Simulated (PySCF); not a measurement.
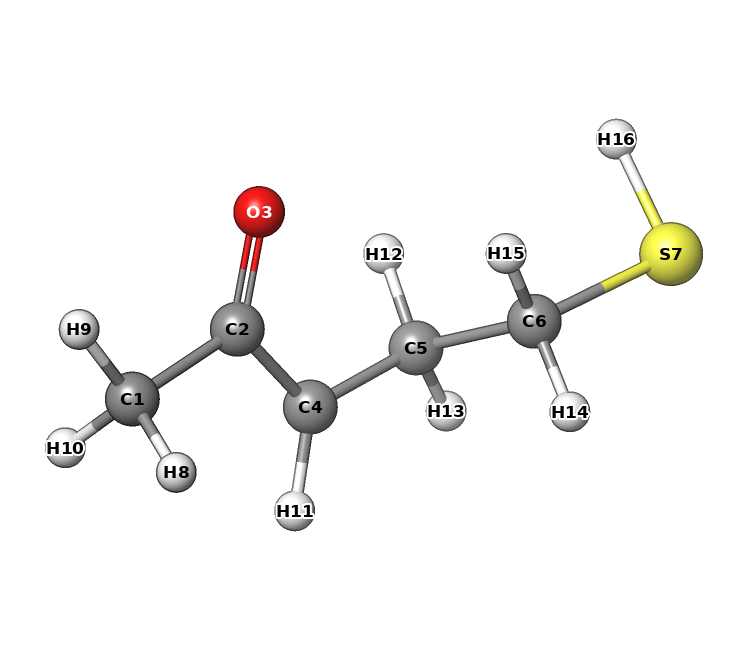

The species is neutral and a spin doublet. The geometry was computed by an optimisation with GFN2-xTB. No frequency run is at hand to confirm it as a minimum. Computed with UKS B3LYP, pcH-1 on C H O S, non-relativistic (PySCF 2.14.0). Fermi-contact and spin-dipolar terms alone, no spin-orbit part.

Which nucleus has the largest dipolar (anisotropic) hyperfine coupling?

13C at C4: principal values −63.4, −62.5, 126.0 MHz.

List the isotropic and dipolar parts for the nuclei with the largest dipolar parts, one of each equivalent set.

| atom | isotope | a_iso (MHz) | dipolar part (MHz) |
| --- | --- | --- | --- |
| C4 | 13C | 65.1 | −63.4, −62.5, 126.0 |
| O3 | 17O | −18.3 | −85.2, 42.3, 43.0 |
| H11 | 1H | −50.9 | −30.5, −1.1, 31.6 |
| C6 | 13C | 65.0 | −5.4, −5.0, 10.4 |
| C2 | 13C | −35.9 | −9.9, 2.0, 7.9 |
| H13 | 1H | 12.1 | −3.7, −3.4, 7.1 |
| H12 | 1H | 48.3 | −4.7, −2.4, 7.1 |
| H14 | 1H | −3.6 | −4.7, −1.9, 6.7 |

The PySCF run behind this (16 atoms in its input) needed 99 s on one thread of Arm Neoverse V1, with a peak memory of 1 GiB. The host was shared with other jobs.
